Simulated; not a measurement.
## LaBr$_{2}$: geometry relaxation (part 1 of 3)

LaBr$_{2}$ (P6₃/mmc, 6 atoms in the cell), computed with DFT PBEsol, scalar-relativistic, plane waves, PAW, no spin polarisation.

The structure was built on a prototype by a generator; it need not be a known phase.

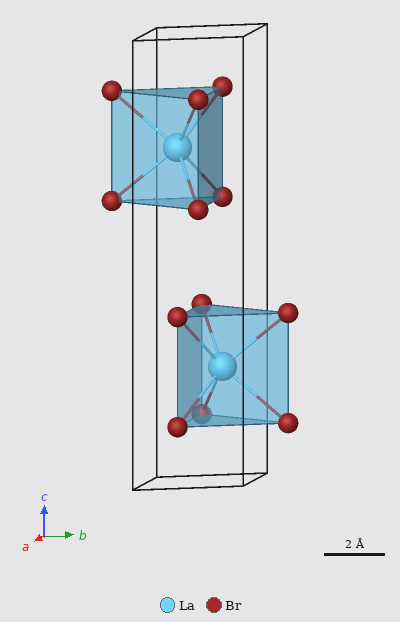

*The input geometry (polyhedral view of the cell of the calculation, seen slightly off an axis; polyhedra are completed across the faces of the cell). An atom can appear more than once, as a periodic image.*

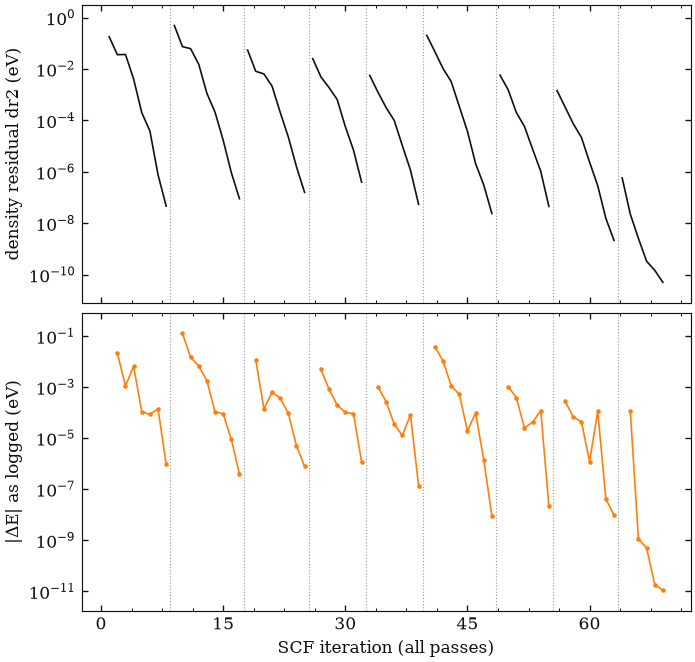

*Convergence of the self-consistent field: density residual dr2 and size of the energy change against the SCF iteration. The dotted lines part the SCF passes of the relaxation: geometry steps, rejected trials and re-solves on a re-selected basis.*

The 9 passes take 6 to 9 iterations each, 69 in all.

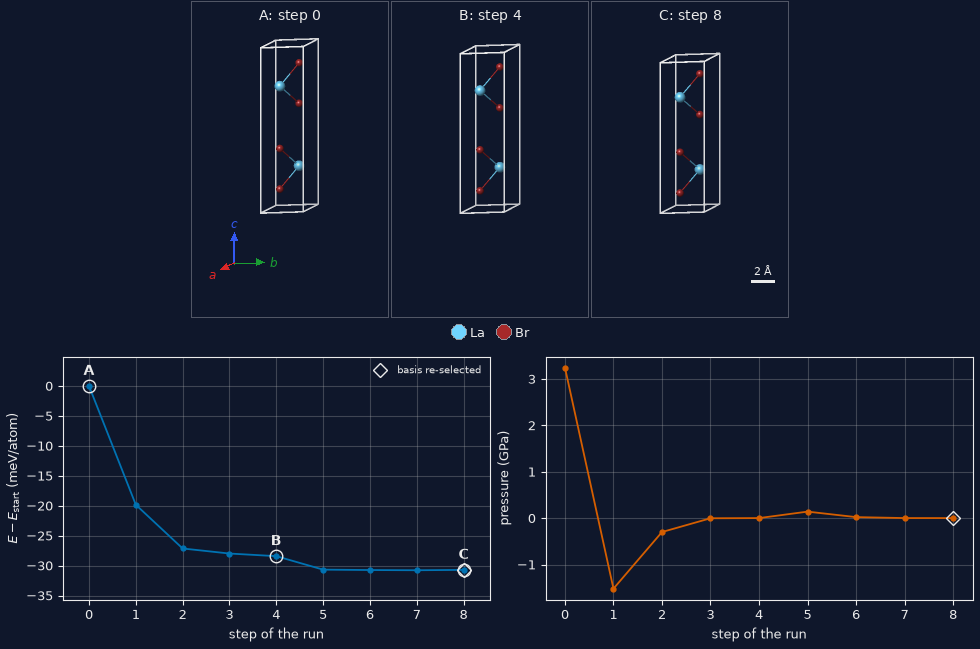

*Frames of the relaxation (ball-and-stick view of the cell of the calculation, seen slightly off an axis) above the curves, on which the letters mark them (the first geometry is step 0 here and step 1 in the log).*

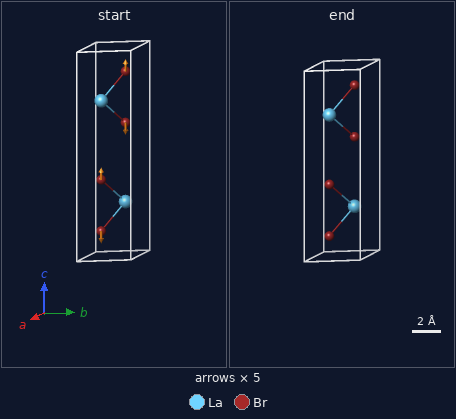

*Before (left) and after (right) the relaxation, at one scale (ball-and-stick view of the cell of the calculation, seen slightly off an axis). The orange arrows give the displacements (without the part carried along by the change of the cell), magnified 5 times.*

The largest moves relative to the cell, 0.18 Å, are those of Br3, Br4, Br5 and Br6. La stays in place. The drawn cell changes as follows: a = b 3.929 → 4.065 Å (+3.5 %), c 15.281 → 13.922 Å (−8.9 %); the volume changes by −2.5 %. Among the contacts that change: La1–Br4 2.941 → 3.010 Å. The space group stays P6_3/mmc (No. 194). The energy falls by 30.8 meV per atom in 7 geometry steps. The largest force component goes from 0.53 to 0.00089 eV/Å. Pressure: 3.25 GPa at the start and 0.00 GPa at the end. A last SCF at the same geometry on a re-selected plane-wave basis shifts the energy by +0.1 meV per atom. (Atoms are counted from 1 in the order of the input.)

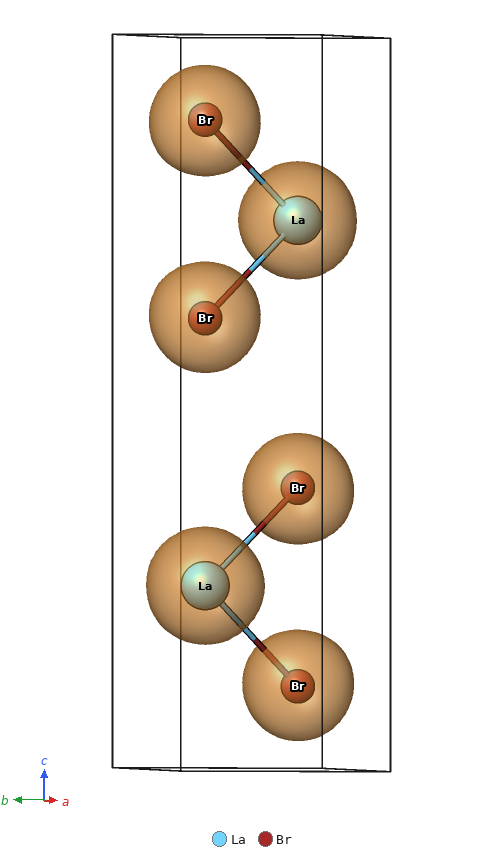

*Isosurface of the valence charge density (pseudo) at 0.5 e/Å³ (orange), seen at an oblique angle. Sticks mark near contacts. The outline is the cell set on symmetry axes.*

At this value the density breaks into separate islands; it holds about 60 % of the electrons treated as valence (semicore included). It is pinched off along the La–Br (3.01 Å) contacts. On the grid the lowest density along these lines, outside the cores, is 0.24 e/Å³ (La–Br, 3.01 Å). Core electrons are frozen (PAW), so the fields are smoothed inside the atomic spheres.

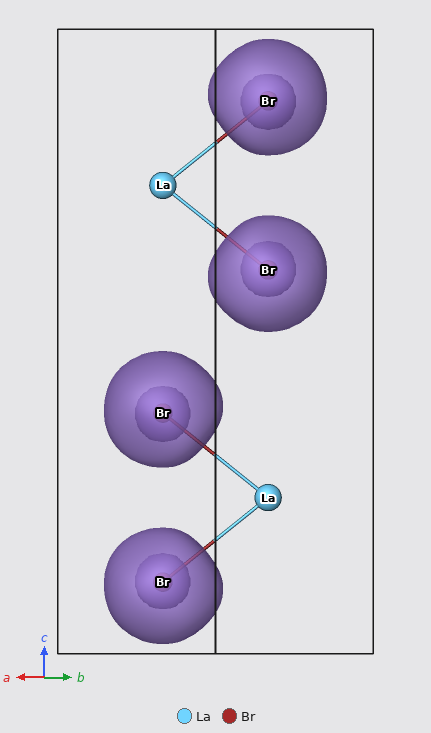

*Isosurface of the ELF at 0.7 (purple), seen along [110]. Only the valence region is drawn (cores and ρ < 0.01 e/Å³ removed). Sticks mark near contacts. The outline is the cell set on symmetry axes.*

Along the contacts the grid gives the following. La–Br (3.01 Å): the ELF peaks at about 0.85 in the valence shell of Br, 0.9 Å from its nucleus, and drops to about 0.15 between the two atoms; a polar contact without a shared pair, in a metal.

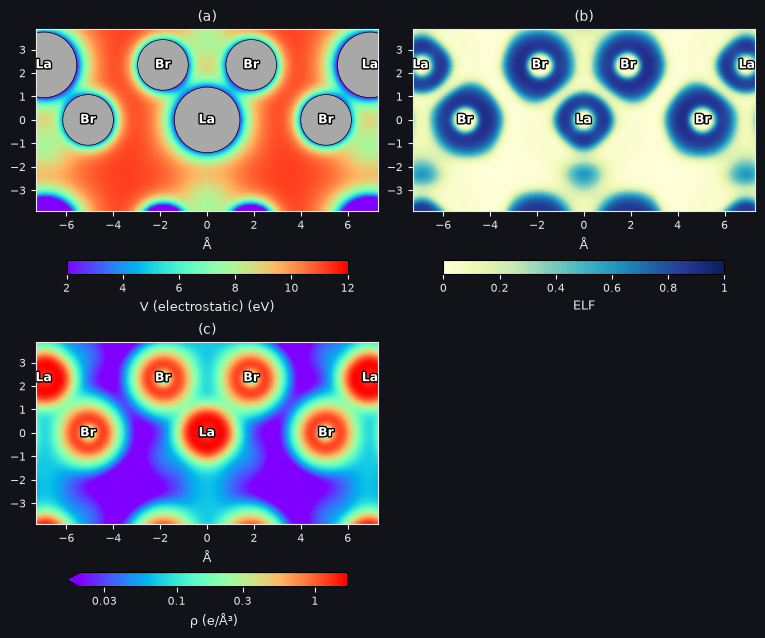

*(a) electrostatic potential (local pseudopotential plus Hartree) felt by an electron; (b) ELF; (c) valence charge density (pseudo) on the (110) plane of the conventional cell. Grey discs, where drawn, cover atomic cores.*

La–Br (3.01 Å): ρ is about 0.24 e/Å³ halfway; the ELF peaks at about 0.85 in the valence shell of Br, 0.9 Å from its nucleus, and drops to about 0.15 between the two atoms; a polar contact without a shared pair, in a metal. Away from the nuclei the density in this plane falls to 0.004 e/Å³ at its lowest. The ELF has a maximum of about 0.60 in the space between the atoms. The strong features right at La lie inside the PAW spheres (semicore, d or f shells) and say nothing about bonding. Outside the cores the potential energy rises away from the atoms and is highest about 2.8 Å from the nearest atoms; outside the discs it spans about 9 eV, and its zero is arbitrary.

The input and output of the run follow.

### Input
```yaml
crystal:
  lattice:
    - [3.92869569, 0.0, 0.0]
    - [-1.96434785, 3.40235027, 0.0]
    - [0.0, 0.0, 15.28102294]
  atoms:
    - { symbol: La, position: [0.3333333333, 0.6666666667, 0.25] }
    - { symbol: La, position: [0.6666666667, 0.3333333333, 0.75] }
    - { symbol: Br, position: [0.3333333333, 0.6666666667, 0.6275] }
    - { symbol: Br, position: [0.6666666667, 0.3333333333, 0.1275] }
    - { symbol: Br, position: [0.6666666667, 0.3333333333, 0.3725] }
    - { symbol: Br, position: [0.3333333333, 0.6666666667, 0.8725] }
basis:
  ecutwfc: 420
kpoints:
  mp_grid: { grid: [9, 9, 2] }
hamiltonian:
  xc: pbesol
scf:
  occupations: { method: gaussian, width: 0.05 }
output:
  forces: true
  stress: true
  eigenvalues: true
  write_density: true
  write_potential: true
  elf: true
  volumetric_format: npy
relax:
  adjacent_minimum: "off"
  f_tol: 0.005
  max_steps: 80
  cell: { stress_tol: 0.05 }
```

Launch command:
```bash
dft run input.yaml --threads 8 --pin off --max-ram 14336MiB --backend cpu --events-out ev --progress --plain --runs-dir out
```

### Log
```
Engine: dft, x86_64-unknown-linux-gnu
Pseudopotentials: kind: paw
Pseudopotential: La, paw, valence charge 11, recommended cutoff 420 eV (normal), La.paw
Pseudopotential: Br, paw, valence charge 7, recommended cutoff 420 eV (normal), Br.paw
Functional definition: PBEsol
  exchange = pbesol_x
  correlation = pbesol_c
Crystal: 6 atoms, lattice volume = 204.258 Å³
Basis set: ecut = 420 eV, 4071 PW (Γ), exchange–correlation on 54×54×216 points (8 copies of the dense FFT grid, shifted against one another)
Bands: 31, of which v1, the nominal top of the filled ones, is band 25 counted from 1 (24 counted from 0)
Symmetry: 24 space group operations
Space group: P63/mmc (ITA 194), of the structure as read, at distance tolerance 5.9e-5 Å
k-points: 24 of 162
Non-local potential: La, projectors of the file, l = 0: 3, l = 1: 2, l = 2: 2, l = 3: 3
Non-local potential: Br, projectors of the file, l = 0: 2, l = 1: 2, l = 2: 2
PAW form: soft (Blöchl's): semilocal exchange-correlation on the pseudo side does not see the compensation charge
PAW frozen core: La, regenerated for the run's functional, and the local potential with it (the file was generated under x = pbe(κ = 0.804, μ = 0.2195149727645171), c = pbe(β = 0.06672455060314922))
PAW frozen core: Br, regenerated for the run's functional, and the local potential with it (the file was generated under x = pbe(κ = 0.804, μ = 0.2195149727645171), c = pbe(β = 0.06672455060314922))
PAW one-centre angular grid: La, 590 points (default); XC on 64 Gauss nodes
PAW one-centre angular grid: Br, 110 points (default); XC on 64 Gauss nodes
Initial density: superposition of atomic densities (neutral atoms: chi_scale 0, normalization atom), corrected by the library's trained network
Initial wavefunctions: pseudopotential atomic-orbital guess
Functional: x = pbesol(κ = 0.804, μ = 0.12345679012345678), c = pbesol(β = 0.046)
SCF iter   1: F=—  HF=-23278.721110 eV  |F-HF|=—  |Δ(HF+E_count)|=         —  Δρ=4.94e-3  dr2=1.80e-1  ethr=1.77e-3  ⟨swp⟩=7.0  Hψ=3583  notcnv=0
preconditioner: auto → LDOS  [metal: Δε(μ)=0.004 eV  Ē_g=10.934 eV  σ=0.050 eV  W_gap=0.05  n_scr=40 (ndim 8)  ℏωp=17.6 eV  f_vac=0.131  D(μ)=12.76/eV (n_scr^D=124)  β→1.0]
SCF iter   2: F=—  HF=-23278.699656 eV  |F-HF|=—  |Δ(HF+E_count)|=   2.15e-2  Δρ=3.09e-3  dr2=3.58e-2  ethr=3.61e-4  ⟨swp⟩=2.1  Hψ=1379  notcnv=0  defer=13
SCF iter   3: F=—  HF=-23278.700763 eV  |F-HF|=—  |Δ(HF+E_count)|=   1.11e-3  Δρ=2.24e-3  dr2=3.67e-2  ethr=7.16e-5  ⟨swp⟩=3.1  Hψ=1472  notcnv=0  defer=17
SCF iter   4: F=—  HF=-23278.694245 eV  |F-HF|=—  |Δ(HF+E_count)|=   6.52e-3  Δρ=1.09e-3  dr2=4.08e-3  ethr=7.16e-5  ⟨swp⟩=2.0  Hψ=1139  notcnv=0  defer=17
SCF iter   5: F=—  HF=-23278.694355 eV  |F-HF|=—  |Δ(HF+E_count)|=   1.10e-4  Δρ=3.43e-4  dr2=2.01e-4  ethr=8.17e-6  ⟨swp⟩=2.2  Hψ=1299  notcnv=0  defer=17
SCF iter   6: F=—  HF=-23278.694440 eV  |F-HF|=—  |Δ(HF+E_count)|=   8.54e-5  Δρ=1.12e-4  dr2=3.90e-5  ethr=4.03e-7  ⟨swp⟩=2.0  Hψ=1192  notcnv=0  defer=17
SCF iter   7: F=—  HF=-23278.694580 eV  |F-HF|=—  |Δ(HF+E_count)|=   1.39e-4  Δρ=2.25e-5  dr2=7.69e-7  ethr=7.81e-8  ⟨swp⟩=2.0  Hψ=1184  notcnv=0  defer=17
SCF iter   8: F=-23278.694581 eV  HF=-23278.694581 eV  |F-HF|=2.84e-8  |Δ(HF+E_count)|=   9.50e-7  Δρ=5.38e-6  dr2=4.64e-8  ethr=2.00e-10  ⟨swp⟩=17.6  Hψ=7149  notcnv=0
SCF 1 converged in 8 iterations: F = -23278.694581 eV  dr2 = 4.64e-8
  greatest PAW one-centre occupation: 0.971 electrons in one spin orbital (limit 2), on the La atom at site 1 (counted from 0), in its partial waves of l = 0
relax step   1: F+E_penalty+E_count = -23278.69458059 eV  Δ(F+E_penalty+E_count) = +0.000e0 eV  max|allowed force component| = 5.266e-1 eV/Å  Δτ_max = 0.0000 Å  P = +3.247 GPa  Ω = 204.258 Å³  (8 SCF iters, dr2 threshold 1.00e-7 eV, accepted)
Crystal: 6 atoms, lattice volume = 221.102 Å³
Basis set: ecut = 420 eV, 4287 PW (Γ), exchange–correlation on 54×54×216 points (8 copies of the dense FFT grid, shifted against one another)
Initial density: handed on by an earlier stage of this run
Initial wavefunctions: those handed on with the density
iter 1 solved again at ethr=9.74e-4 eV; its pass at ethr=3.10e-3 eV (dr2=4.87e-1 eV) is discarded
```

The PBEsol cell relaxation behind this (6 atoms in its input) needed 5.7 s of wall time on 8 threads of AMD EPYC 9R45 (Zen 5), with a peak memory of 0.86 GiB. The host was shared, and the program was a development build.
